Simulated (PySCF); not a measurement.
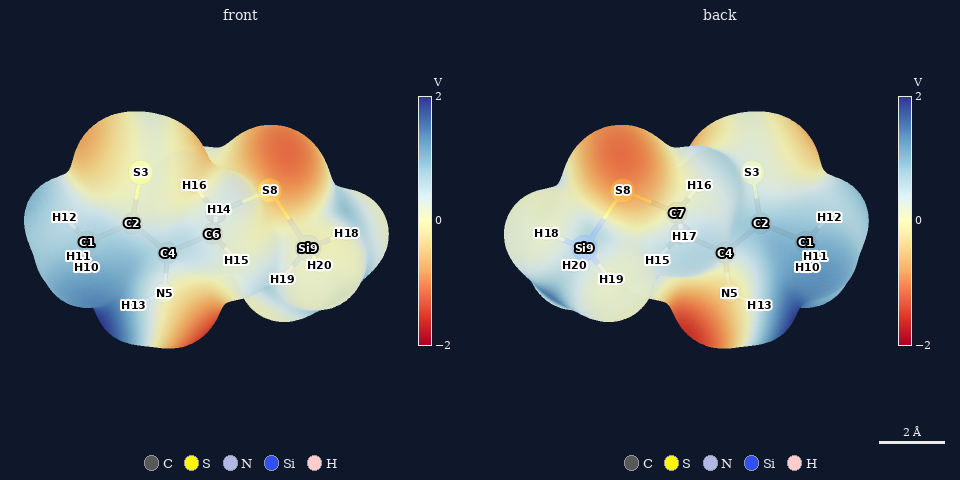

*C5H11NS2Si (SMILES [H]/N=C(/CCS[SiH3])C(C)=S). The molecular electrostatic potential painted on the density surface at 0.002 e/bohr³, seen from the front and from behind; the colour scale runs from red (negative) to blue (positive).*

Geometry: GFN2-xTB.

Level of theory: PySCF 2.14.0, PBE0/pcSseg-1, SCF density, gas phase, non-relativistic.

```xyz
20

C     3.4041   -0.7098   -0.1744
C     2.1589   -0.1542    0.4321
S     2.1200    0.2540    2.0112
C     0.9774    0.0252   -0.4403
N     0.9554   -0.2131   -1.6835
C    -0.3030    0.4895    0.1902
C    -1.0251   -0.6971    0.8243
S    -2.6217   -0.2174    1.5629
Si   -3.8128    0.1679   -0.1801
H     3.7714   -0.0435   -0.9574
H     3.2097   -1.6846   -0.6254
H     4.1761   -0.8173    0.5829
H     1.8218   -0.5497   -2.0954
H    -0.1078    1.2400    0.9567
H    -0.9281    0.9167   -0.5944
H    -0.4428   -1.1102    1.6477
H    -1.2094   -1.4763    0.0848
H    -5.1754    0.0593    0.3069
H    -3.4586   -0.8541   -1.1575
H    -3.5151    1.5012   -0.6944
```

Q: Which sites attract a positive test charge, and which a negative one?

A: A positive charge is drawn to the negative regions and a negative charge to the positive ones. The most negative region (about −1.5 V) lies over N5, the most positive (about +1.8 V) over H13. N5 is a likely acceptor of a hydrogen bond.

Q: How polar is the molecule by this calculation?

A: Its dipole moment is 3.29 D.

The PBE0/pcSseg-1 NMR shielding run behind this (20 atoms in its input) took 69 s of wall time on one thread of Intel Xeon Platinum 8488C, with a peak memory of 1.1 GiB. The host was shared, so the time is rough.
